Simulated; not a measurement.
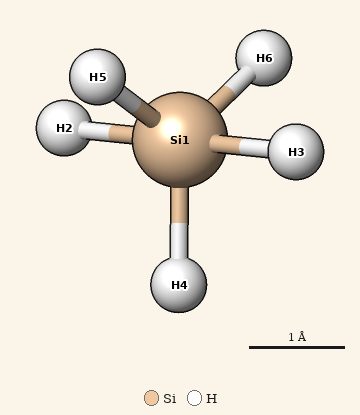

Figure 1. The structure (ball-and-stick view, seen at a tilt; atoms are numbered from 1 in the order of the input). Bond lengths as drawn: H–Si 1.53 to 1.62 Å.

## SiH₅: a changed input and its effect

System: SiH₅, charge −1.
Method of run 1: RKS B2PLYP (frozen core)/def2-TZVPD.

The geometry comes from this level: PBE0-D4/def2-TZVPD. Text and figures count atoms from 1; the logs count them from 0 in places.

**Input, run 1**
```yaml
crystal:
  periodic: [false, false, false]
  atoms:
    - {symbol: Si, position_ang: [0.000005, 0.000001, -0.000004]}
    - {symbol: H, position_ang: [-0.020515, -0.007913, 1.621966]}
    - {symbol: H, position_ang: [0.020567, 0.007904, -1.621983]}
    - {symbol: H, position_ang: [1.532304, 0.012866, 0.019467]}
    - {symbol: H, position_ang: [-0.777393, 1.320652, -0.003342]}
    - {symbol: H, position_ang: [-0.754957, -1.333509, -0.016104]}
basis:
  gaussian: {orbitals: def2-TZVPD, initial_orbitals: start.molden}
total_charge: -1
hamiltonian: {xc: {name: B2PLYP}}
scf: {omitted_lower_state_checks: [starts]}
```

Command:
```bash
dft run in.yaml --threads 4 --pin off --events-out ev --progress --plain --max-ram 3916MiB
```

Hardware: 4 threads of Arm Neoverse V2, 23 GiB of memory available, shared host.

**Output (run 1)**
```
Functional definition: B2PLYP
  parameter a = 0.53
  parameter c = 0.27
  exchange = (1 - a)*b88_x + a*exact_x
  correlation = (1 - c)*lyp_c + c*(mp2_os + mp2_ss)
these checks for a lower state are left out or cut short: starts
650 factors; integrals over basis functions are off by at most 1.3e-3 eV
mean field evaluation 1: about -7952.6326 eV, gradient 6.3e0 eV
mean field evaluation 2: about -7952.6923 eV, gradient 7.1e-2 eV
mean field evaluation 4: about -7952.6954 eV, gradient 5.8e-5 eV
mean field -7952.69539700 eV, -292.2561653091 hartree, gradient 1.9e-6 eV, S^2 0.000000; 0 other end points of the search recorded, 0 dependent functions left out
5 core orbitals not correlated: weight in the atoms' cores, before any rotation towards them, 1.000 or more for the frozen orbitals, at most 0.000 for the correlated occupied ones
reference -7952.69555324 eV, -292.2561710508 hartree; 5, 5 occupied and 78, 78 virtual orbitals, 650 factors
second order -5.75957214 eV of doubles, -0.00000000 eV of singles
Total energy: -7954.25063771 eV, -292.3133193513 hartree
Checks for a lower state left out: starts
```

For run 2 the input was changed thus:
```diff
-  gaussian: {orbitals: def2-TZVPD, initial_orbitals: start.molden}
+  gaussian: {orbitals: def2-TZVP}
-hamiltonian: {xc: {name: B2PLYP}}
+hamiltonian: {xc: {name: PBE0-DH}}
+output: {forces: true}
```

What does this change do to the results?

The total energies belong to different models, so their difference says nothing on which is more stable or more accurate. The functional changes from B2PLYP to PBE0-DH. The basis functions go from 88 to 67.

**Output (run 2)**
```
Functional definition: PBE0-DH
  parameter a = 1/2
  parameter c = 1/8
  exchange = (1 - a)*pbe_x + a*exact_x
  correlation = (1 - c)*pbe_c + c*(mp2_os + mp2_ss)
these checks for a lower state are left out or cut short: starts
471 factors; integrals over basis functions are off by at most 8.6e-4 eV
mean field evaluation 1: about -7952.8237 eV, gradient 9.3e0 eV
mean field evaluation 2: about -7952.8267 eV, gradient 9.3e0 eV
mean field evaluation 4: about -7953.0880 eV, gradient 7.8e-1 eV
mean field evaluation 8: about -7953.0894 eV, gradient 1.0e-3 eV
mean field -7953.08938272 eV, -292.2706440174 hartree, gradient 5.6e-6 eV, S^2 0.000000; 0 other end points of the search recorded, 0 dependent functions left out
5 core orbitals not correlated: weight in the atoms' cores, before any rotation towards them, 1.000 or more for the frozen orbitals, at most 0.000 for the correlated occupied ones
reference -7953.08940159 eV, -292.2706447109 hartree; 5, 5 occupied and 57, 57 virtual orbitals, 471 factors
second order -5.69557598 eV of doubles, -0.00000000 eV of singles
the calculation of the forces begins
mean field evaluation 16: about -7953.0894 eV, gradient 5.6e-6 eV
Total energy: -7953.80134859 eV, -292.2968082804 hartree
Atom 0 at     0.000005     0.000001    -0.000004 Å, force    -0.000029    -0.000013     0.000024 eV/Å
Atom 1 at    -0.020515    -0.007913     1.621966 Å, force     0.001279     0.000379    -0.102540 eV/Å
Atom 2 at     0.020567     0.007904    -1.621983 Å, force    -0.001360    -0.000345     0.102655 eV/Å
Atom 3 at     1.532304     0.012866     0.019467 Å, force    -0.096884    -0.000814    -0.001250 eV/Å
Atom 4 at    -0.777393     1.320652    -0.003342 Å, force     0.049215    -0.083529    -0.000017 eV/Å
Atom 5 at    -0.754957    -1.333509    -0.016104 Å, force     0.047780     0.084322     0.001128 eV/Å
Dipole moment:    -0.000005     0.000003    -0.000002 e Å
Checks for a lower state left out: starts
```

**The two runs side by side**

```csv
quantity,run 1,run 2
outcome,converged,converged
total energy (hartree),−292.313319,−292.296808
basis functions,88,67
largest force (eV/Å),–,0.103
```

Of two timed runs behind this (inputs of 6 atoms), the shorter took 0.45 s of wall time and the longer 0.65 s, on 4 threads of Arm Neoverse V2. The machines were shared, so the times are rough. The program was a development build.
